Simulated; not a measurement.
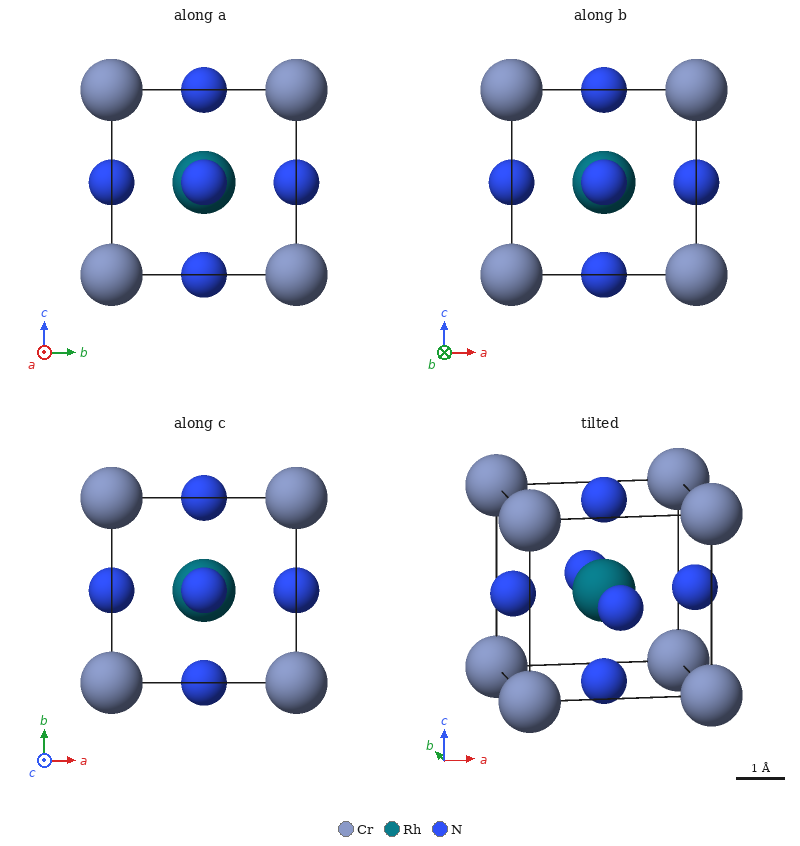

The crystal in a spheres-only representation, seen along the a axis, along the b axis, along the c axis and slightly off an axis. The edges of the conventional unit cell are marked.

Lattice parameters: a = 3.8673 Å, b = 3.8673 Å, c = 3.8673 Å, α = 90.000°, β = 90.000°, γ = 90.000°.

**Set out the cell and atoms as a CIF with its space group and independent sites.**

```cif
data_structure
_symmetry_space_group_name_H-M 'P m -3 m'
_symmetry_Int_Tables_number 221
_cell_length_a 3.8673
_cell_length_b 3.8673
_cell_length_c 3.8673
_cell_angle_alpha 90.000
_cell_angle_beta 90.000
_cell_angle_gamma 90.000
_cell_volume 57.84
loop_
_atom_site_label
_atom_site_type_symbol
_atom_site_symmetry_multiplicity
_atom_site_Wyckoff_symbol
_atom_site_fract_x
_atom_site_fract_y
_atom_site_fract_z
_atom_site_occupancy
Cr1 Cr 1 a 0.0000 0.0000 0.0000 1
Rh1 Rh 1 b 0.5000 0.5000 0.5000 1
N1 N 3 c 0.5000 0.5000 0.0000 1
```

The model was built from a structure type filled with these elements by a generator (whether the compound takes this form wasn't checked). Earlier steps of the study may have refined or changed the cell and positions. The program was used for an electronic-structure calculation on it.

The PBE single point behind this (10 atoms in its input) took 42 s (wall time) on one thread of AMD EPYC 7R43 (Zen 3), with a peak memory of 0.66 GiB. Launch command: `dft run input.yaml --threads 1 --pin off --max-ram 2048MiB --backend cpu --events-out ev --progress --plain --runs-dir out`. The host was shared, so the time is rough. The program was a development build.
